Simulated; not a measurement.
SrTe: GW calculation

- system: SrTe (Pm-3m, 2 atoms in the cell)
- method: G0W0 on PBE, plane waves, PAW, no spin polarisation

The structure was built on a prototype by a generator. The geometry comes from this level: r2SCAN. It belongs to a series of runs on one base structure; here: bands and screening cutoff. Figures and captions count atoms from 1; the log counts them from 0 in places.

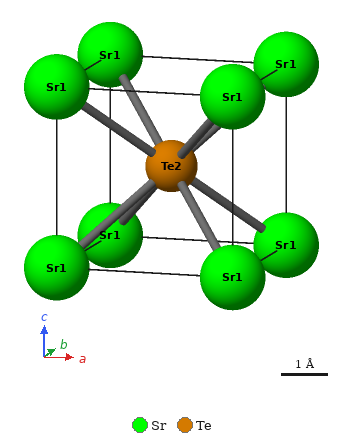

*The structure as given in the input (ball-and-stick view of the cell of the calculation, seen slightly off an axis; atoms are numbered from 1 in the order of the input). An atom can appear more than once, as a periodic image.*

## The input
```yaml
crystal:
  lattice:
    - [4.078969122, 0.0, 0.0]
    - [0.0, 4.078969122, 0.0]
    - [0.0, 0.0, 4.078969122]
  atoms:
    - { symbol: Sr, position: [0.0, 0.0, 0.0] }
    - { symbol: Te, position: [0.5, 0.5, 0.5] }
kpoints:
  mp_grid: { grid: [4, 4, 4] }
hamiltonian:
  xc: pbe
scf:
  occupations: { method: fixed }
gw:
  n_empty_bands: 502
  ecut_chi: 220
  qp_bands: [v2, c2]
  qp_kpoints: band_edges
  screening: { model: contour_deformation }
```

Run on 2 threads of Arm Neoverse V1, 24 GiB of memory available, shared host.

Run as:
```bash
dft run input.yaml --threads 2 --pin off --max-ram 2211MiB --backend cpu --events-out ev --progress --plain --runs-dir out
```

## Output
```
Engine: dft, aarch64-unknown-linux-gnu
Pseudopotentials: kind: paw
Pseudopotential: Sr, paw, valence charge 10, recommended cutoff 420 eV (normal), Sr.paw
Pseudopotential: Te, paw, valence charge 16, recommended cutoff 420 eV (normal), Te.paw
Functional definition: PBE
  parameter kappa = 0.804
  parameter beta = 0.06672455060314922
  exchange = pbe_x(kappa = kappa, mu = beta*pi^2/3)
  correlation = pbe_c(beta = beta)
Crystal: 2 atoms, lattice volume = 67.866 Å³
Basis set: ecut = 420 eV, 1357 PW (Γ)
Bands: 17, of which v1, the nominal top of the filled ones, is band 13 counted from 1 (12 counted from 0)
Symmetry: 48 space group operations
Space group: Pm-3m (ITA 221), of the structure as read, at distance tolerance 4.1e-5 Å
k-points: 10 of 64
Non-local potential: Sr, projectors of the file, l = 0: 3, l = 1: 2, l = 2: 2
Non-local potential: Te, projectors of the file, l = 0: 2, l = 1: 2, l = 2: 2, l = 3: 2
PAW form: soft (Blöchl's): semilocal exchange-correlation on the pseudo side does not see the compensation charge
PAW one-centre angular grid: Sr, 110 points (default); XC on 64 Gauss nodes
PAW one-centre angular grid: Te, 590 points (default); XC on 64 Gauss nodes
Initial density: superposition of atomic densities (neutral atoms: chi_scale 0, normalization atom), corrected by the library's trained network
Initial wavefunctions: pseudopotential atomic-orbital guess
Functional: x = pbe(κ = 0.804, μ = 0.2195149727645171), c = pbe(β = 0.06672455060314922)
SCF iter   1: F=—  HF=-10527.130372 eV  |F-HF|=—  |Δ(HF+E_count)|=         —  Δρ=1.40e-3  dr2=2.42e-3  ethr=1.77e-3  ⟨swp⟩=6.2  Hψ=866  notcnv=0  defer=14
preconditioner: auto → Resta (q_TF=auto, 2.325 Å⁻¹)  ε∞=3.9  [insulator: Δε(μ)=0.488 eV  Ē_g=7.458 eV  n_scr=18 (ndim 8)  ℏωp=12.7 eV  f_vac=0.000  ε∞_Penn≈3.9]
SCF iter   2: F=—  HF=-10527.130969 eV  |F-HF|=—  |Δ(HF+E_count)|=   5.96e-4  Δρ=6.43e-4  dr2=2.87e-4  ethr=9.31e-6  ⟨swp⟩=3.5  Hψ=413  notcnv=0  defer=18
SCF iter   3: F=—  HF=-10527.131368 eV  |F-HF|=—  |Δ(HF+E_count)|=   3.99e-4  Δρ=2.38e-4  dr2=3.54e-5  ethr=1.10e-6  ⟨swp⟩=2.6  Hψ=277  notcnv=0  defer=18
SCF iter   4: F=—  HF=-10527.131431 eV  |F-HF|=—  |Δ(HF+E_count)|=   6.26e-5  Δρ=5.18e-5  dr2=1.69e-6  ethr=1.36e-7  ⟨swp⟩=2.1  Hψ=238  notcnv=0  defer=17
SCF iter   5: F=—  HF=-10527.131432 eV  |F-HF|=—  |Δ(HF+E_count)|=   1.94e-6  Δρ=1.15e-5  dr2=1.08e-7  ethr=6.49e-9  ⟨swp⟩=2.1  Hψ=221  notcnv=0  defer=18
SCF iter   6: F=-10527.131433 eV  HF=-10527.131433 eV  |F-HF|=3.82e-10  |Δ(HF+E_count)|=   8.48e-8  Δρ=1.10e-6  dr2=1.09e-9  ethr=3.85e-10  ⟨swp⟩=8.0  Hψ=792  notcnv=0
SCF 1 converged in 6 iterations: F = -10527.131433 eV  dr2 = 1.09e-9
  greatest PAW one-centre occupation: 0.998 electrons in one spin orbital (limit 2), on the Te atom at site 1 (counted from 0), in its partial waves of l = 2
```

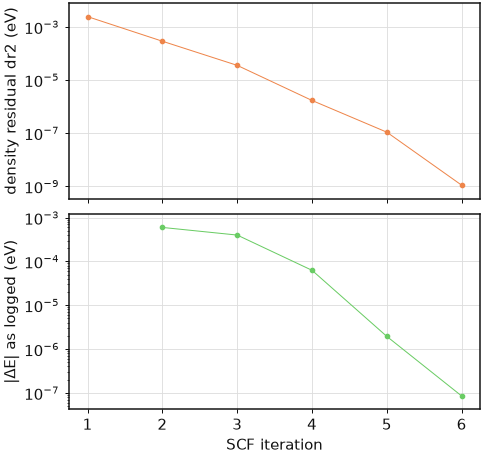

*Convergence of the self-consistent field: density residual dr2 and size of the energy change against the SCF iteration.*

The residual falls at every step.

```
NSCF: frozen V_eff on 10 k-points
G₀W₀ screening: q 1/10
G₀W₀ screening: q 2/10 (q-point 4)
G₀W₀ screening: q 3/10 (q-point 5)
G₀W₀ screening: q 4/10 (q-point 8)
G₀W₀ screening: q 5/10 (q-point 7)
G₀W₀ screening: q 6/10 (q-point 2)
G₀W₀ screening: q 7/10 (q-point 9)
G₀W₀ screening: q 8/10 (q-point 3)
G₀W₀ screening: q 9/10 (q-point 6)
G₀W₀ screening: q 10/10
G₀W₀ self-energy: k 1/3
G₀W₀ self-energy: k 2/3
G₀W₀ self-energy: k 3/3
SCF converged after 6 iterations
Free energy (F): -10527.131433 eV
Harris-Foulkes:  -10527.131433 eV  (|F-HF|=3.82e-10)
Internal energy: -10527.131433 eV  (E = F + TS)
E sigma→0 (E₀):  -10527.131433 eV
Fermi energy:    8.806882 eV
--- Per-component energies (eV) ---
  E_band       = -344.007701
  E_kinetic    = 425.984378
  E_local      = -1933.359031  (includes V_loc(G=0)·N_el)
  E_nonlocal   = -108.217512
  E_hartree    = 980.259345
  E_xc         = -298.347554
  E_vxc        = -267.225130  (∫ρ·V_xc dr)
  E_paw        = -7357.592615  (= ΣΔE_a)
  E_vpaw       = -421.708006  (= ΣTr[D̂ρ^β])
  E_aug_tail   = -0.000176  (compensation charges beyond the density's cutoff)
  E_ewald      = -2235.858269
  E_smearing   = -0.000000  (= −TS)
  E_closure    = -0.000000  (closes the sum)
  Σ components = -10527.131433   (vs F -10527.131433, Δ=0.00e0)
--- Band table (eV; the first three rows and the last of 10) ---
  k-point 0: bands = ["-27.2031", "-27.1021", "-27.1021", "-27.1021", "-27.1001", "-27.1001", "-9.1329", "-9.1329", "-9.1329", "-2.2594", "8.0827", "8.0827", "8.0827", "9.7025", "9.7025", "10.5244", "13.4337"]
  k-point 1: bands = ["-27.1986", "-27.1024", "-27.1024", "-27.1020", "-27.1001", "-27.0985", "-9.2362", "-9.1228", "-9.1228", "-1.9427", "5.8179", "7.9695", "7.9695", "10.0747", "11.0168", "12.7284", "13.5931"]
  k-point 2: bands = ["-27.1940", "-27.1028", "-27.1028", "-27.1020", "-27.1000", "-27.0969", "-9.3356", "-9.1127", "-9.1127", "-1.5718", "4.5146", "7.8497", "7.8497", "10.6253", "12.9575", "13.7135", "13.7730"]
  k-point 9: bands = ["-27.1767", "-27.1036", "-27.1036", "-27.1036", "-27.0952", "-27.0952", "-9.2559", "-9.2559", "-9.2559", "-0.8883", "5.5231", "5.5231", "5.5231", "12.1393", "12.1393", "12.1393", "15.0326"]
--- G₀W₀: contour deformation, 8 samples at zero and on the imaginary axis and 2 off it, 64 q-points, 502 empty bands' worth ---
  eigenvalues of the whole cell's RPA ε∞ on this k-mesh (on a slab, of 1 + 4πα/V) = 10.3794, 10.3794, 10.3794; static W/v taken at q = 0 is 0.096345
  bands read: the sum over 515 bands ends inside a degenerate multiplet in 4 slots, whose members it reads at an even weight; the widest, k=1: bands 515 to 516 (counted from 1) at 1/2 each
  gw.qp_kpoints: band_edges: 3 of 10 stored k-points solved, in 1 pass; an edge of the gap read off the rows below is read off those points alone
    valence top: of the k-points left out ik 4 came nearest to being solved in a further pass, in band 13 (counted from 1, as in the quasiparticle table): it holds the edge there only if its correction is more favourable than any solved in that band by at least 0.568 eV; those differ by 0.051 eV
    conduction bottom: of the k-points left out ik 1 came nearest to being solved in a further pass, in band 14 (counted from 1, as in the quasiparticle table): it holds the edge there only if its correction is more favourable than any solved in that band by at least 0.817 eV; those differ by 0.092 eV
    ik  band        ε_KS         Σx   Σc(E_QP)       V_xc       Z   E_QP_lin       E_QP  E_QP is
     0    12      8.0827   -15.5303     1.2987   -13.3517  0.7600     7.1847     7.2028  root
     0    13      8.0827   -15.5303     1.2987   -13.3517  0.7600     7.1847     7.2028  root
     0    14      9.7025    -5.2323    -4.1624    -9.5426  0.7768     9.8508     9.8504  root
     0    15      9.7025    -5.2323    -4.1624    -9.5426  0.7768     9.8508     9.8504  root
     5    12      5.8268   -15.0754     2.1522   -11.9925  0.7373     4.8644     4.8962  root
     5    13      8.8069   -15.7738     1.0013   -13.9422  0.7669     7.9626     7.9766  root
     5    14      9.2578    -5.3228    -3.9053    -9.2843  0.7805     9.3140     9.3139  root
     5    15     11.6574    -7.0522    -4.5085   -11.8774  0.7702    11.9762    11.9741  root
     7    12      6.4287   -14.3842     1.7476   -11.7909  0.7353     5.5588     5.5830  root
     7    13      7.0335   -15.1289     1.5482   -12.6993  0.7488     6.1294     6.1520  root
     7    14     10.9551    -5.9026    -4.1828   -10.2285  0.7722    11.0986    11.0982  root
     7    15     11.1548    -5.3754    -4.6180   -10.1690  0.7581    11.3312    11.3304  root
```

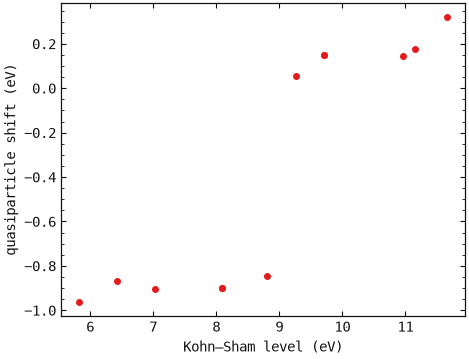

*Quasiparticle corrections (linearised) against the Kohn–Sham levels, for the bands and k-points computed.*

On this mesh the gap goes from 0.45 to 1.34 eV.

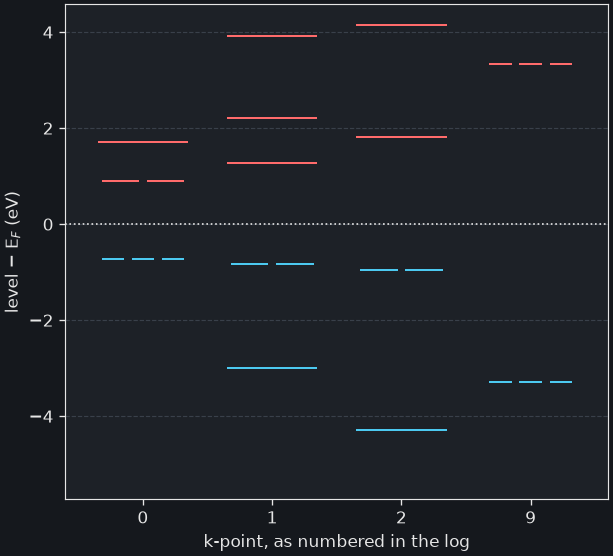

*Kohn–Sham levels near the Fermi level (dotted) at the few k-points that the log prints; levels within 0.02 eV of each other stand side by side.*

Among these points the highest filled and lowest empty levels are 1.62 eV apart; the gap on the full mesh, 0.45 eV, has an edge at a point that isn't printed.

## Results in brief

- outcome: converged
- space group (tolerance 0.01 Å): Pm-3m (221)
- electrons treated: 26
- free energy: −10527.1314 eV
- Fermi energy: 8.807 eV
- gap on the k-point mesh: 0.45 eV
- quasiparticle gap on the mesh: 1.34 eV
- wall time: 3.5 min (CPU time 7 min)
- peak memory: 0.94 GiB

The GW levels are not extrapolated in basis or mesh.
